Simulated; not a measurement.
## CH6Ge: molecular dynamics (part 1 of 3)

CH6Ge, computed with RKS PBE/def2-SVP.

It belongs to a series of runs on one base structure; here: dynamics from the highest image of the converged band. Figures and captions count atoms from 1; the log counts them from 0 in places.

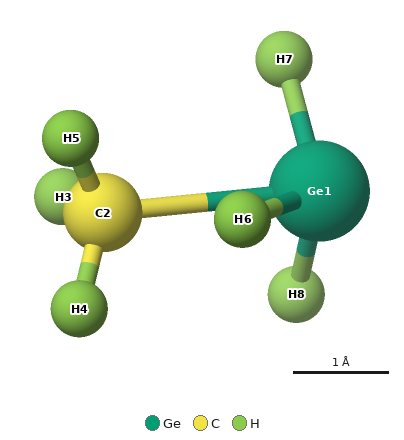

Figure 1. The structure as given in the input (ball-and-stick view, seen at a tilt; atoms are numbered from 1 in the order of the input). Sticks mark near contacts. Bond lengths as drawn: C–Ge 2.36 Å, C–H 1.10 Å and Ge–H 1.56 Å.

The input
```yaml
crystal:
  periodic: [false, false, false]
  atoms:
    - { symbol: Ge, position_ang: [0.286575, 0.023663, -0.48648] }
    - { symbol: C, position_ang: [1.04678, 0.003928, 1.745211] }
    - { symbol: H, position_ang: [0.068634, -0.114097, 2.240784] }
    - { symbol: H, position_ang: [1.702502, -0.858702, 1.959379] }
    - { symbol: H, position_ang: [1.521227, 0.958952, 2.032691] }
    - { symbol: H, position_ang: [1.676433, 0.123592, 0.221578] }
    - { symbol: H, position_ang: [-0.661342, 1.187189, -0.064613] }
    - { symbol: H, position_ang: [-0.428308, -1.324526, -0.167349] }
basis:
  gaussian: { orbitals: def2-SVP }
hamiltonian:
  xc: pbe
md:
  timestep: 0.5
  n_steps: 200
  ensemble: nve
  temperature: 100.0
  initial_velocities: maxwell_boltzmann
  seed: 4033
```

Machine: 1 thread of Arm Neoverse V1, 24 GiB of memory available, shared host.

Command:
```bash
dft run input.yaml --threads 1 --pin off --max-ram 2048MiB --backend cpu --events-out ev --progress --plain --runs-dir out
```

Log
```
Engine: dft, aarch64-unknown-linux-gnu
Functional definition: PBE
  parameter kappa = 0.804
  parameter beta = 0.06672455060314922
  exchange = pbe_x(kappa = kappa, mu = beta*pi^2/3)
  correlation = pbe_c(beta = beta)
857 factors; their error is unknown
mean field evaluation 1: about -57622.8858 eV, gradient 6.0e1 eV
mean field evaluation 2: about -57597.1342 eV, gradient 9.8e1 eV
mean field evaluation 4: about -57631.5415 eV, gradient 1.1e1 eV
mean field evaluation 8: about -57632.1190 eV, gradient 1.2e-1 eV
mean field evaluation 16: about -57632.1191 eV, gradient 5.6e-5 eV
mean field -57632.11909189 eV, -2117.9413121736 hartree, gradient 5.6e-5 eV, S^2 0.000000; 0 other end points of the search recorded, 0 dependent functions left out
the calculation of the forces begins
reference -57632.11912462 eV, -2117.9413133763 hartree; 22, 22 occupied and 54, 54 virtual orbitals, 857 factors
md step     0: t =     0.00 fs  T =   100.0 K  F+E_penalty+E_count = -57632.11909189 eV  E_kin = 0.077556 eV  conserved = -57632.04153589 eV  (25 SCF iters)
these checks for a lower state are left out or cut short: starts, cluster_reference, orbital_swaps, neighbouring_geometries, increment
857 factors; their error is unknown
mean field -57632.11852534 eV, -2117.9412913532 hartree, gradient 1.3e-5 eV, S^2 0.000000; 0 other end points of the search recorded, 0 dependent functions left out
the calculation of the forces begins
reference -57632.11855805 eV, -2117.9412925553 hartree; 22, 22 occupied and 54, 54 virtual orbitals, 857 factors
md step     1: t =     0.50 fs  T =    99.3 K  F+E_penalty+E_count = -57632.11852534 eV  E_kin = 0.076998 eV  conserved = -57632.04152765 eV  (28 SCF iters)
[... from here on the SCF iterations and repeated set-up lines of each step are left out, up to the last step ...]
md step     2: t =     1.00 fs  T =    97.2 K  F+E_penalty+E_count = -57632.11692081 eV  E_kin = 0.075413 eV  conserved = -57632.04150780 eV  (27 SCF iters)
md step     3: t =     1.50 fs  T =    94.3 K  F+E_penalty+E_count = -57632.11458686 eV  E_kin = 0.073106 eV  conserved = -57632.04148054 eV  (27 SCF iters)
md step     4: t =     2.00 fs  T =    90.9 K  F+E_penalty+E_count = -57632.11195076 eV  E_kin = 0.070499 eV  conserved = -57632.04145154 eV  (27 SCF iters)
md step     5: t =     2.50 fs  T =    87.7 K  F+E_penalty+E_count = -57632.10947034 eV  E_kin = 0.068044 eV  conserved = -57632.04142594 eV  (27 SCF iters)
md step     6: t =     3.00 fs  T =    85.3 K  F+E_penalty+E_count = -57632.10755215 eV  E_kin = 0.066145 eV  conserved = -57632.04140724 eV  (27 SCF iters)
md step     7: t =     3.50 fs  T =    83.9 K  F+E_penalty+E_count = -57632.10649766 eV  E_kin = 0.065102 eV  conserved = -57632.04139610 eV  (27 SCF iters)
md step     8: t =     4.00 fs  T =    83.9 K  F+E_penalty+E_count = -57632.10649122 eV  E_kin = 0.065100 eV  conserved = -57632.04139095 eV  (26 SCF iters)
md step     9: t =     4.50 fs  T =    85.4 K  F+E_penalty+E_count = -57632.10762556 eV  E_kin = 0.066237 eV  conserved = -57632.04138834 eV  (26 SCF iters)
md step    10: t =     5.00 fs  T =    88.4 K  F+E_penalty+E_count = -57632.10995199 eV  E_kin = 0.068567 eV  conserved = -57632.04138491 eV  (27 SCF iters)
md step    11: t =     5.50 fs  T =    93.0 K  F+E_penalty+E_count = -57632.11353236 eV  E_kin = 0.072154 eV  conserved = -57632.04137866 eV  (27 SCF iters)
md step    12: t =     6.00 fs  T =    99.4 K  F+E_penalty+E_count = -57632.11847516 eV  E_kin = 0.077106 eV  conserved = -57632.04136871 eV  (27 SCF iters)
md step    13: t =     6.50 fs  T =   107.8 K  F+E_penalty+E_count = -57632.12494857 eV  E_kin = 0.083593 eV  conserved = -57632.04135572 eV  (27 SCF iters)
md step    14: t =     7.00 fs  T =   118.4 K  F+E_penalty+E_count = -57632.13317054 eV  E_kin = 0.091829 eV  conserved = -57632.04134128 eV  (27 SCF iters)
md step    15: t =     7.50 fs  T =   131.6 K  F+E_penalty+E_count = -57632.14338599 eV  E_kin = 0.102059 eV  conserved = -57632.04132673 eV  (27 SCF iters)
md step    16: t =     8.00 fs  T =   147.7 K  F+E_penalty+E_count = -57632.15584490 eV  E_kin = 0.114532 eV  conserved = -57632.04131269 eV  (27 SCF iters)
md step    17: t =     8.50 fs  T =   167.0 K  F+E_penalty+E_count = -57632.17079269 eV  E_kin = 0.129494 eV  conserved = -57632.04129900 eV  (27 SCF iters)
md step    18: t =     9.00 fs  T =   189.8 K  F+E_penalty+E_count = -57632.18847716 eV  E_kin = 0.147193 eV  conserved = -57632.04128385 eV  (27 SCF iters)
md step    19: t =     9.50 fs  T =   216.5 K  F+E_penalty+E_count = -57632.20917395 eV  E_kin = 0.167909 eV  conserved = -57632.04126528 eV  (27 SCF iters)
md step    20: t =    10.00 fs  T =   247.5 K  F+E_penalty+E_count = -57632.23321846 eV  E_kin = 0.191977 eV  conserved = -57632.04124168 eV  (27 SCF iters)
md step    21: t =    10.50 fs  T =   283.4 K  F+E_penalty+E_count = -57632.26103193 eV  E_kin = 0.219819 eV  conserved = -57632.04121279 eV  (27 SCF iters)
md step    22: t =    11.00 fs  T =   324.9 K  F+E_penalty+E_count = -57632.29312632 eV  E_kin = 0.251946 eV  conserved = -57632.04118068 eV  (27 SCF iters)
md step    23: t =    11.50 fs  T =   372.5 K  F+E_penalty+E_count = -57632.33007605 eV  E_kin = 0.288927 eV  conserved = -57632.04114947 eV  (27 SCF iters)
md step    24: t =    12.00 fs  T =   427.2 K  F+E_penalty+E_count = -57632.37245596 eV  E_kin = 0.331331 eV  conserved = -57632.04112509 eV  (27 SCF iters)
md step    25: t =    12.50 fs  T =   489.5 K  F+E_penalty+E_count = -57632.42075387 eV  E_kin = 0.379640 eV  conserved = -57632.04111374 eV  (27 SCF iters)
md step    26: t =    13.00 fs  T =   559.8 K  F+E_penalty+E_count = -57632.47527919 eV  E_kin = 0.434159 eV  conserved = -57632.04112026 eV  (27 SCF iters)
md step    27: t =    13.50 fs  T =   638.2 K  F+E_penalty+E_count = -57632.53609177 eV  E_kin = 0.494945 eV  conserved = -57632.04114721 eV  (27 SCF iters)
md step    28: t =    14.00 fs  T =   724.3 K  F+E_penalty+E_count = -57632.60296981 eV  E_kin = 0.561776 eV  conserved = -57632.04119420 eV  (27 SCF iters)
md step    29: t =    14.50 fs  T =   817.7 K  F+E_penalty+E_count = -57632.67542621 eV  E_kin = 0.634169 eV  conserved = -57632.04125689 eV  (27 SCF iters)
md step    30: t =    15.00 fs  T =   917.3 K  F+E_penalty+E_count = -57632.75277488 eV  E_kin = 0.711445 eV  conserved = -57632.04132958 eV  (27 SCF iters)
md step    31: t =    15.50 fs  T =  1022.2 K  F+E_penalty+E_count = -57632.83422284 eV  E_kin = 0.792816 eV  conserved = -57632.04140708 eV  (27 SCF iters)
md step    32: t =    16.00 fs  T =  1131.4 K  F+E_penalty+E_count = -57632.91895456 eV  E_kin = 0.877468 eV  conserved = -57632.04148634 eV  (27 SCF iters)
md step    33: t =    16.50 fs  T =  1243.8 K  F+E_penalty+E_count = -57633.00617960 eV  E_kin = 0.964613 eV  conserved = -57632.04156693 eV  (26 SCF iters)
md step    34: t =    17.00 fs  T =  1358.4 K  F+E_penalty+E_count = -57633.09513897 eV  E_kin = 1.053489 eV  conserved = -57632.04165009 eV  (26 SCF iters)
md step    35: t =    17.50 fs  T =  1474.2 K  F+E_penalty+E_count = -57633.18507847 eV  E_kin = 1.143340 eV  conserved = -57632.04173858 eV  (26 SCF iters)
md step    36: t =    18.00 fs  T =  1590.3 K  F+E_penalty+E_count = -57633.27519641 eV  E_kin = 1.233361 eV  conserved = -57632.04183549 eV  (25 SCF iters)
md step    37: t =    18.50 fs  T =  1705.4 K  F+E_penalty+E_count = -57633.36458542 eV  E_kin = 1.322641 eV  conserved = -57632.04194447 eV  (26 SCF iters)
md step    38: t =    19.00 fs  T =  1818.2 K  F+E_penalty+E_count = -57633.45217885 eV  E_kin = 1.410115 eV  conserved = -57632.04206340 eV  (26 SCF iters)
md step    39: t =    19.50 fs  T =  1927.1 K  F+E_penalty+E_count = -57633.53674268 eV  E_kin = 1.494552 eV  conserved = -57632.04219040 eV  (26 SCF iters)
md step    40: t =    20.00 fs  T =  2030.3 K  F+E_penalty+E_count = -57633.61690369 eV  E_kin = 1.574584 eV  conserved = -57632.04231955 eV  (26 SCF iters)
md step    41: t =    20.50 fs  T =  2125.9 K  F+E_penalty+E_count = -57633.69121910 eV  E_kin = 1.648774 eV  conserved = -57632.04244546 eV  (26 SCF iters)
md step    42: t =    21.00 fs  T =  2212.2 K  F+E_penalty+E_count = -57633.75826142 eV  E_kin = 1.715701 eV  conserved = -57632.04256077 eV  (26 SCF iters)
md step    43: t =    21.50 fs  T =  2287.5 K  F+E_penalty+E_count = -57633.81672487 eV  E_kin = 1.774066 eV  conserved = -57632.04265837 eV  (26 SCF iters)
md step    44: t =    22.00 fs  T =  2350.3 K  F+E_penalty+E_count = -57633.86552608 eV  E_kin = 1.822793 eV  conserved = -57632.04273334 eV  (27 SCF iters)
md step    45: t =    22.50 fs  T =  2399.7 K  F+E_penalty+E_count = -57633.90387531 eV  E_kin = 1.861091 eV  conserved = -57632.04278435 eV  (27 SCF iters)
md step    46: t =    23.00 fs  T =  2435.0 K  F+E_penalty+E_count = -57633.93130077 eV  E_kin = 1.888488 eV  conserved = -57632.04281323 eV  (26 SCF iters)
md step    47: t =    23.50 fs  T =  2456.0 K  F+E_penalty+E_count = -57633.94762818 eV  E_kin = 1.904806 eV  conserved = -57632.04282244 eV  (27 SCF iters)
md step    48: t =    24.00 fs  T =  2462.9 K  F+E_penalty+E_count = -57633.95293604 eV  E_kin = 1.910119 eV  conserved = -57632.04281687 eV  (27 SCF iters)
md step    49: t =    24.50 fs  T =  2455.9 K  F+E_penalty+E_count = -57633.94748326 eV  E_kin = 1.904681 eV  conserved = -57632.04280181 eV  (27 SCF iters)
md step    50: t =    25.00 fs  T =  2435.5 K  F+E_penalty+E_count = -57633.93163538 eV  E_kin = 1.888855 eV  conserved = -57632.04278043 eV  (27 SCF iters)
md step    51: t =    25.50 fs  T =  2402.2 K  F+E_penalty+E_count = -57633.90581653 eV  E_kin = 1.863062 eV  conserved = -57632.04275472 eV  (27 SCF iters)
md step    52: t =    26.00 fs  T =  2356.7 K  F+E_penalty+E_count = -57633.87048749 eV  E_kin = 1.827764 eV  conserved = -57632.04272374 eV  (27 SCF iters)
md step    53: t =    26.50 fs  T =  2299.6 K  F+E_penalty+E_count = -57633.82616022 eV  E_kin = 1.783474 eV  conserved = -57632.04268614 eV  (27 SCF iters)
md step    54: t =    27.00 fs  T =  2231.7 K  F+E_penalty+E_count = -57633.77342743 eV  E_kin = 1.730787 eV  conserved = -57632.04263995 eV  (27 SCF iters)
md step    55: t =    27.50 fs  T =  2153.8 K  F+E_penalty+E_count = -57633.71299813 eV  E_kin = 1.670415 eV  conserved = -57632.04258326 eV  (27 SCF iters)
md step    56: t =    28.00 fs  T =  2067.2 K  F+E_penalty+E_count = -57633.64572689 eV  E_kin = 1.603210 eV  conserved = -57632.04251641 eV  (27 SCF iters)
md step    57: t =    28.50 fs  T =  1973.0 K  F+E_penalty+E_count = -57633.57261830 eV  E_kin = 1.530178 eV  conserved = -57632.04244038 eV  (27 SCF iters)
md step    58: t =    29.00 fs  T =  1872.8 K  F+E_penalty+E_count = -57633.49481859 eV  E_kin = 1.452462 eV  conserved = -57632.04235646 eV  (27 SCF iters)
md step    59: t =    29.50 fs  T =  1768.2 K  F+E_penalty+E_count = -57633.41359782 eV  E_kin = 1.371332 eV  conserved = -57632.04226622 eV  (26 SCF iters)
md step    60: t =    30.00 fs  T =  1660.9 K  F+E_penalty+E_count = -57633.33032757 eV  E_kin = 1.288156 eV  conserved = -57632.04217109 eV  (26 SCF iters)
md step    61: t =    30.50 fs  T =  1552.9 K  F+E_penalty+E_count = -57633.24646653 eV  E_kin = 1.204396 eV  conserved = -57632.04207070 eV  (26 SCF iters)
md step    62: t =    31.00 fs  T =  1446.2 K  F+E_penalty+E_count = -57633.16356281 eV  E_kin = 1.121598 eV  conserved = -57632.04196482 eV  (27 SCF iters)
md step    63: t =    31.50 fs  T =  1342.8 K  F+E_penalty+E_count = -57633.08326473 eV  E_kin = 1.041412 eV  conserved = -57632.04185242 eV  (27 SCF iters)
md step    64: t =    32.00 fs  T =  1245.0 K  F+E_penalty+E_count = -57633.00734116 eV  E_kin = 0.965609 eV  conserved = -57632.04173257 eV  (27 SCF iters)
md step    65: t =    32.50 fs  T =  1155.4 K  F+E_penalty+E_count = -57632.93770034 eV  E_kin = 0.896095 eV  conserved = -57632.04160536 eV  (27 SCF iters)
md step    66: t =    33.00 fs  T =  1076.5 K  F+E_penalty+E_count = -57632.87639086 eV  E_kin = 0.834919 eV  conserved = -57632.04147151 eV  (27 SCF iters)
md step    67: t =    33.50 fs  T =  1011.2 K  F+E_penalty+E_count = -57632.82557721 eV  E_kin = 0.784240 eV  conserved = -57632.04133762 eV  (26 SCF iters)
md step    68: t =    34.00 fs  T =   962.2 K  F+E_penalty+E_count = -57632.78745923 eV  E_kin = 0.746250 eV  conserved = -57632.04120950 eV  (27 SCF iters)
md step    69: t =    34.50 fs  T =   932.3 K  F+E_penalty+E_count = -57632.76415322 eV  E_kin = 0.723055 eV  conserved = -57632.04109805 eV  (27 SCF iters)
md step    70: t =    35.00 fs  T =   923.8 K  F+E_penalty+E_count = -57632.75751417 eV  E_kin = 0.716497 eV  conserved = -57632.04101677 eV  (27 SCF iters)
md step    71: t =    35.50 fs  T =   938.6 K  F+E_penalty+E_count = -57632.76891678 eV  E_kin = 0.727936 eV  conserved = -57632.04098065 eV  (27 SCF iters)
md step    72: t =    36.00 fs  T =   977.4 K  F+E_penalty+E_count = -57632.79901370 eV  E_kin = 0.758009 eV  conserved = -57632.04100424 eV  (27 SCF iters)
md step    73: t =    36.50 fs  T =  1039.8 K  F+E_penalty+E_count = -57632.84750276 eV  E_kin = 0.806404 eV  conserved = -57632.04109907 eV  (27 SCF iters)
md step    74: t =    37.00 fs  T =  1123.9 K  F+E_penalty+E_count = -57632.91294565 eV  E_kin = 0.871675 eV  conserved = -57632.04127101 eV  (27 SCF iters)
md step    75: t =    37.50 fs  T =  1226.4 K  F+E_penalty+E_count = -57632.99268524 eV  E_kin = 0.951168 eV  conserved = -57632.04151681 eV  (27 SCF iters)
md step    76: t =    38.00 fs  T =  1342.4 K  F+E_penalty+E_count = -57633.08290769 eV  E_kin = 1.041085 eV  conserved = -57632.04182244 eV  (27 SCF iters)
md step    77: t =    38.50 fs  T =  1465.7 K  F+E_penalty+E_count = -57633.17887387 eV  E_kin = 1.136710 eV  conserved = -57632.04216425 eV  (27 SCF iters)
md step    78: t =    39.00 fs  T =  1589.6 K  F+E_penalty+E_count = -57633.27530590 eV  E_kin = 1.232796 eV  conserved = -57632.04251017 eV  (27 SCF iters)
md step    79: t =    39.50 fs  T =  1707.2 K  F+E_penalty+E_count = -57633.36688319 eV  E_kin = 1.324056 eV  conserved = -57632.04282736 eV  (25 SCF iters)
md step    80: t =    40.00 fs  T =  1812.5 K  F+E_penalty+E_count = -57633.44875598 eV  E_kin = 1.405669 eV  conserved = -57632.04308697 eV  (25 SCF iters)
md step    81: t =    40.50 fs  T =  1900.2 K  F+E_penalty+E_count = -57633.51698887 eV  E_kin = 1.473719 eV  conserved = -57632.04326968 eV  (26 SCF iters)
md step    82: t =    41.00 fs  T =  1967.0 K  F+E_penalty+E_count = -57633.56886050 eV  E_kin = 1.525494 eV  conserved = -57632.04336674 eV  (26 SCF iters)
md step    83: t =    41.50 fs  T =  2010.9 K  F+E_penalty+E_count = -57633.60299237 eV  E_kin = 1.559612 eV  conserved = -57632.04338041 eV  (25 SCF iters)
md step    84: t =    42.00 fs  T =  2032.1 K  F+E_penalty+E_count = -57633.61930663 eV  E_kin = 1.575985 eV  conserved = -57632.04332154 eV  (26 SCF iters)
md step    85: t =    42.50 fs  T =  2031.6 K  F+E_penalty+E_count = -57633.61884654 eV  E_kin = 1.575639 eV  conserved = -57632.04320723 eV  (26 SCF iters)
md step    86: t =    43.00 fs  T =  2012.0 K  F+E_penalty+E_count = -57633.60351236 eV  E_kin = 1.560458 eV  conserved = -57632.04305473 eV  (27 SCF iters)
md step    87: t =    43.50 fs  T =  1976.5 K  F+E_penalty+E_count = -57633.57578027 eV  E_kin = 1.532899 eV  conserved = -57632.04288172 eV  (27 SCF iters)
md step    88: t =    44.00 fs  T =  1928.6 K  F+E_penalty+E_count = -57633.53843186 eV  E_kin = 1.495729 eV  conserved = -57632.04270281 eV  (27 SCF iters)
md step    89: t =    44.50 fs  T =  1871.9 K  F+E_penalty+E_count = -57633.49432548 eV  E_kin = 1.451796 eV  conserved = -57632.04252924 eV  (26 SCF iters)
```

Time and hardware: the PBE/def2-SVP dynamics run behind this (8 atoms in its input) took 5.5 min of wall time on one thread of Arm Neoverse V1. The machine was shared with other jobs. The program was a development build.
